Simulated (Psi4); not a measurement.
# BHLYP/def2-TZVP run of CH3NO (formaldoxime)

Aim: the energy change on altering one bond length of CH3NO (formaldoxime) at BHLYP/def2-TZVP, from 2 runs. 

Program for the calculation: Psi4 1.11.

2 further runs of the same task are left out: 2 set aside as unsound or not needed. Runs told in other sessions of the task aren't counted.

**1. The system as given**

The species is CH3NO (6 atoms), meant as a singlet with charge 0. SMILES: `C=NO`. Geometry: relaxed at PBE0-D4/def2-TZVP. This is one conformer, not always the lowest.

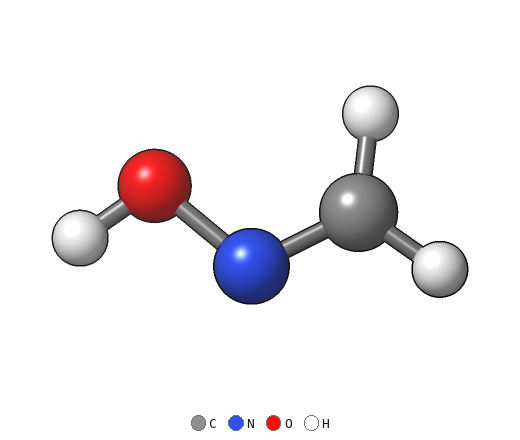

The structure, seen from a chosen angle (carbon grey, nitrogen blue, oxygen red, hydrogen white).

**2. A single-point energy at BHLYP/def2-TZVP**

Contents of ch3no.xyz:

```xyz
6
CH3NO
C     -0.641460     0.275060    -0.529500
N     -0.060370    -0.588400     0.185960
O      1.092090    -0.094130     0.757850
H     -1.557810    -0.036720    -1.015390
H     -0.256650     1.285210    -0.662960
H      1.424190    -0.841030     1.264030
```

Contents of run_ase.py:

```python
import numpy as np
from ase.calculators.psi4 import Psi4
from ase.io import read

a = read('ch3no.xyz')
calc = Psi4(atoms=a, method='bhhlyp', basis='def2-TZVP', memory='2200MB', num_threads=1, charge=0, multiplicity=1, label='psi4-calc')
calc.psi4.set_options({'puream': True, 'e_convergence': 1e-09, 'd_convergence': 1e-08, 'scf_type': 'pk', 'dft_radial_points': 99, 'dft_spherical_points': 590})
a.calc = calc

print(f'energy: {a.get_potential_energy():.6f} eV')
```

Started as:

```bash
$ python run_ase.py
```

psi4-calc.dat:

```text
[...]
  Running in c1 symmetry.
[...]
  Nuclear repulsion =   71.337756124117377
[...]
  Multiplicity = 1
[...]
  Nalpha       = 12
  Nbeta        = 12
[...]
    Number of basis functions: 111
[...]
   @RKS iter   1:  -169.67149658204630   -5.16092e-01   4.55180e-03 DIIS/ADIIS
[...]
   @RKS iter  11:  -169.78443067412934   -9.23706e-12   7.06288e-09 DIIS
[...]
    Orbital Energies [Eh]
    ---------------------
    Doubly Occupied:
       1A    -19.725856     2A    -14.864609     3A    -10.620211
       4A     -1.237725     5A     -0.987510     6A     -0.704934
       7A     -0.619879     8A     -0.555334     9A     -0.499317
      10A     -0.497572    11A     -0.357987    12A     -0.333941
[...]
  @RKS Final Energy:  -169.78443067412934
   => Energetics <=
    Nuclear Repulsion Energy =             71.3377561241173765
    One-Electron Energy =                -372.0345136387551861
    Two-Electron Energy =                 142.3028143383006636
    DFT Exchange-Correlation Energy =     -11.3904874977921935
    Empirical Dispersion Energy =           0.0000000000000000
    VV10 Nonlocal Energy =                  0.0000000000000000
    Total Energy =                       -169.7844306741293394
[...]
 Multipole Moments:
 ------------------------------------------------------------------------------------
     Multipole            Electronic (a.u.)      Nuclear  (a.u.)        Total (a.u.)
 ------------------------------------------------------------------------------------
 L = 1.  Multiply by 2.5417464519 to convert [e a0] to [Debye]
 Dipole X            :          0.8229827           -0.8937618           -0.0707791
 Dipole Y            :         -0.6876176            0.7604033            0.0727857
 Dipole Z            :          0.8078207           -0.8825308           -0.0747101
 Magnitude           :                                                    0.1260517
[...]
```

Standard output:

```text
energy: -4620.069684 eV
```

Run time: 12 s. Hardware: 1 thread of Intel Xeon 6975P-C (Granite Rapids), shared host; peak memory 0.85 GiB.

**3. The distorted shape**

Contents of ch3no.in:

```
memory 2200 mb

molecule geom {
  0 1
  C
  N 1 r2
  O 2 r3 1 a3
  H 1 r4 2 a4 3 d4
  H 1 r5 2 a5 3 d5
  H 3 r6 2 a6 1 d6

  r2 = 1.262977
  r3 = 1.378233
  a3 = 111.99986
  r4 = 1.6246
  a4 = 116.52661
  d4 = -179.99936
  r5 = 1.089171
  a5 = 122.74686
  d5 = 0.00093
  r6 = 0.961441
  a6 = 103.22024
  d6 = 179.99954
  units angstrom
  symmetry c1
}

set puream true
set e_convergence 1e-09
set d_convergence 1e-08
set scf_type pk
set dft_radial_points 99
set dft_spherical_points 590

energy('bhhlyp/def2-TZVP')
```

Started as:

```bash
$ psi4 -n 1 ch3no.in ch3no.out
```

ch3no.out:

```text
[...]
  Running in c1 symmetry.
[...]
  Nuclear repulsion =   69.752146419887637
[...]
  Multiplicity = 1
[...]
  Nalpha       = 12
  Nbeta        = 12
[...]
    Number of basis functions: 111
[...]
   @RKS iter   1:  -169.55733599744050   -5.64282e-01   4.78881e-03 DIIS/ADIIS
[...]
   @RKS iter  11:  -169.69816401860723   -1.11129e-11   9.22153e-09 DIIS
[...]
    Orbital Energies [Eh]
    ---------------------
    Doubly Occupied:
       1A    -19.733025     2A    -14.869992     3A    -10.662295
       4A     -1.244108     5A     -0.989343     6A     -0.680311
       7A     -0.624789     8A     -0.552903     9A     -0.505195
      10A     -0.428905    11A     -0.352368    12A     -0.339232
[...]
  @RKS Final Energy:  -169.69816401860723
   => Energetics <=
    Nuclear Repulsion Energy =             69.7521464198876373
    One-Electron Energy =                -368.7870373176288012
    Two-Electron Energy =                 140.6538986753799350
    DFT Exchange-Correlation Energy =     -11.3171717962460185
    Empirical Dispersion Energy =           0.0000000000000000
    VV10 Nonlocal Energy =                  0.0000000000000000
    Total Energy =                       -169.6981640186072298
[...]
 Multipole Moments:
 ------------------------------------------------------------------------------------
     Multipole            Electronic (a.u.)      Nuclear  (a.u.)        Total (a.u.)
 ------------------------------------------------------------------------------------
 L = 1.  Multiply by 2.5417464519 to convert [e a0] to [Debye]
 Dipole X            :         -0.0000052            0.0000078            0.0000026
 Dipole Y            :         -0.8357753            0.7524381           -0.0833372
 Dipole Z            :          1.6062979           -1.6425251           -0.0362272
 Magnitude           :                                                    0.0908708
[...]
```

Run time: 13 s. Hardware: 1 thread of Intel Xeon 6975P-C (Granite Rapids), shared host; peak memory 0.83 GiB.

**4. What came out**

Level: BHLYP/def2-TZVP.

| quantity | value |
| --- | --- |
| first shape: total energy | -169.78443 Eh |
| first shape: dipole moment | 0.32 D |
| first shape: HOMO energy | -9.09 eV |
| first shape: LUMO energy | 0.90 eV |
| first shape: HOMO–LUMO gap | 9.99 eV |
| distorted shape: total energy | -169.69816 Eh |
| distorted shape: dipole moment | 0.23 D |
| distorted shape: HOMO energy | -9.23 eV |
| distorted shape: LUMO energy | 0.15 eV |
| distorted shape: HOMO–LUMO gap | 9.38 eV |
| energy change with the C1–H4 bond stretched from 1.083 to 1.625 Å | 2.347 eV |

What this shows: With the C1–H4 bond stretched from 1.083 to 1.625 Å the energy rises by 2.35 eV (226 kJ/mol). The first shape isn't relaxed at this level, so the change isn't measured from a minimum.
